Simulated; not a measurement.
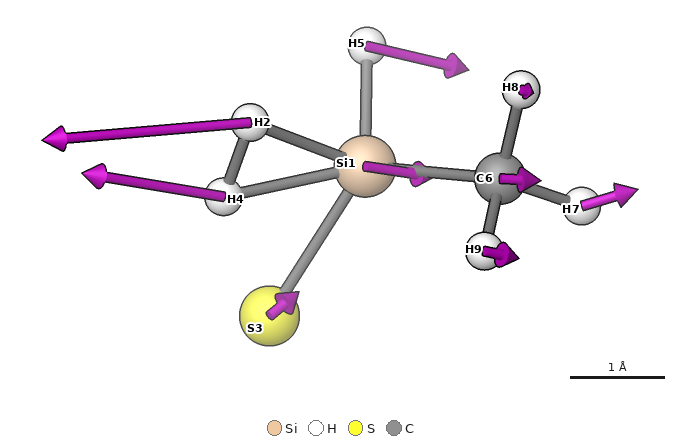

A relaxation of CH$_{6}$SSi. The starting structure is drawn; purple arrows show the displacements, at their true length. The two geometries are superimposed by the best rigid fit.

A ball-and-stick model, seen at a tilt.

Theory: RHF/def2-SVP.

Input
```yaml
crystal:
  periodic: [false, false, false]
  atoms:
    - {symbol: Si, position_ang: [-0.585219, -0.336146, -0.185071]}
    - {symbol: H, position_ang: [-0.064453, -1.309022, 1.119053]}
    - {symbol: S, position_ang: [-0.352745, -1.800488, -1.556857]}
    - {symbol: H, position_ang: [-0.048386, -1.832656, 0.298362]}
    - {symbol: H, position_ang: [-1.916613, -0.023179, 0.396890]}
    - {symbol: C, position_ang: [0.571256, 1.099734, -0.023860]}
    - {symbol: H, position_ang: [0.327902, 1.813022, -0.819011]}
    - {symbol: H, position_ang: [0.463389, 1.606571, 0.937304]}
    - {symbol: H, position_ang: [1.604969, 0.782163, -0.166709]}
basis:
  gaussian: {orbitals: def2-SVP}
hamiltonian: {xc: hf}
relax: {f_tol: 0.03, max_steps: 60, escape_saddle: false}
```

Run as
```bash
dft run in.yaml --threads 2 --pin off --events-out ev --progress --plain --max-ram 4352MiB
```

Q: What did the optimiser do to the structure, and how much energy did it gain?

A: Over 35 accepted moves (40 points after the start) the energy falls by 32.8 kcal/mol. The largest force component goes from 0.78 to 0.016 eV/Å. The line search rejected the trial steps at points 2, 14, 24, 31, 39 of the run, counted from 0. The forces were under the threshold at step 19 (counted from 0), but the run went on from there. The largest move after the best rigid fit is that of H2, 2.41 Å. Largest moves by element: H 2.41 Å, Si 0.91 Å, C 0.48 Å, S 0.47 Å. Some distances before and after: Si1–H2 1.708 → 4.897 Å, Si1–H4 1.662 → 4.266 Å, S3–H4 1.880 → 3.549 Å, H2–H4 0.974 → 0.747 Å. Bonds break: Si1–H2 (1.71 → 4.90 Å), Si1–H4 (1.66 → 4.27 Å). Bond angles that change, for instance: S3–Si1–C6 123.3° → 127.5°, Si1–C6–H7 107.6° → 109.9°, Si1–C6–H8 112.0° → 109.9°. Among other motions, groups turn about Si1–C6 by about 30°. The run took 29 s on 2 threads of Arm Neoverse V2, with other jobs on the host.
